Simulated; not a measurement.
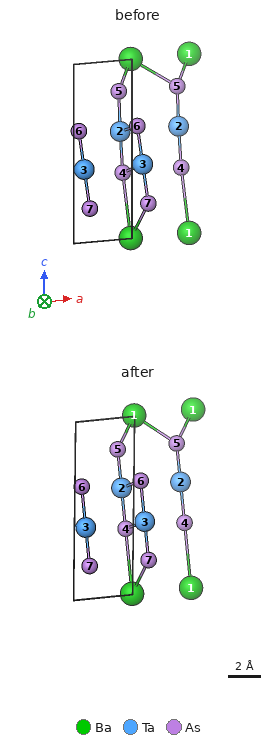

The structure of crystalline BaTa2As4 (built on the MgIn2Se4-166 type type) before (top) and after (bottom) a relaxation, at one scale.

Style: ball-and-stick. Shown: the cell of the calculation, reduced to other axes, repeated 2 × 1 × 1 with one cell outlined, along the b axis. Lengths and directions refer to the drawn axes.

Case: shaken.

Theory: DFT, PBEsol, plane waves, PAW.

Input file:
```yaml
crystal:
  lattice:
    - [2.113121713, 1.1214251159, 11.3398585182]
    - [-2.2006187517, 1.1252704963, 11.3563215616]
    - [-0.0404183223, -2.6128794049, 11.3889047938]
  atoms:
    - { symbol: Ba, position: [0.0345180205, -0.0153043323, -0.022125814] }
    - { symbol: Ta, position: [0.7925198054, 0.8072386841, 0.7969103699] }
    - { symbol: Ta, position: [0.2167376845, 0.1914856848, 0.1832768694] }
    - { symbol: As, position: [0.8781449442, 0.9082929395, 0.8416622315] }
    - { symbol: As, position: [0.6837022208, 0.7145926648, 0.7736220891] }
    - { symbol: As, position: [0.1565045637, 0.126660527, 0.0915473405] }
    - { symbol: As, position: [0.2844455364, 0.2481528463, 0.2799844692] }
kpoints:
  mp_grid: { grid: [6, 6, 6] }
hamiltonian:
  xc: pbesol
scf:
  occupations: { method: fermi_dirac, width: 0.05 }
relax:
  f_tol: 0.01
  cell: {}
  max_steps: 120
```

Launched with:
```bash
dft run input.yaml --threads 4 --pin off --max-ram 4608MiB --backend cpu --events-out ev --progress --plain --runs-dir out
```

Summarise the run.

The atom that moves furthest relative to the cell is As5 (0.24 Å roughly along −a). By element the largest moves are As 0.24 Å, Ba 0.10 Å, Ta 0.07 Å. The volume changes by +1.0 %, with a 4.311 → 4.353 Å (+1.0 %), b 4.314 → 4.348 Å (+0.8 %), c 11.589 → 11.553 Å (−0.3 %), α 79.7° → 79.2°, β 80.6° → 79.2°. Near-neighbour distances that change, for instance: As5–As6 3.590 → 3.286 Å, Ba1–As5 2.948 → 3.236 Å, Ba1–As5 (another image) 3.437 → 3.237 Å, Ta2–As6 2.357 → 2.535 Å. Among the angles between lasting bonds that change: As5–Ba1–As7 172.3° → 180.0°, Ba1–As5–Ta2 122.2° → 129.2°, As5–Ba1–As7 173.5° → 180.0°. Within 0.06 Å the space group is P1 at the start and R-3m at the end; at a tighter tolerance small leftover displacements or strains of the cell lower it. After 4 accepted moves (5 points after the start) the energy has fallen by 0.643 eV per cell of the calculation. The largest force component goes from 2 to 0.0061 eV/Å. Pressure: 2.03 GPa at the start and 0.00 GPa at the end. At 1 point the geometry stayed and the basis and grid were re-selected for the new cell (energy shift of 0.3 meV per cell of the calculation at most each time).

Timing: the PBEsol relaxation behind this (7 atoms in its input) needed 2.7 min (wall time) on 4 threads of Arm Neoverse V1, with a peak memory of 1.1 GiB. The host was shared, and the program was a development build.
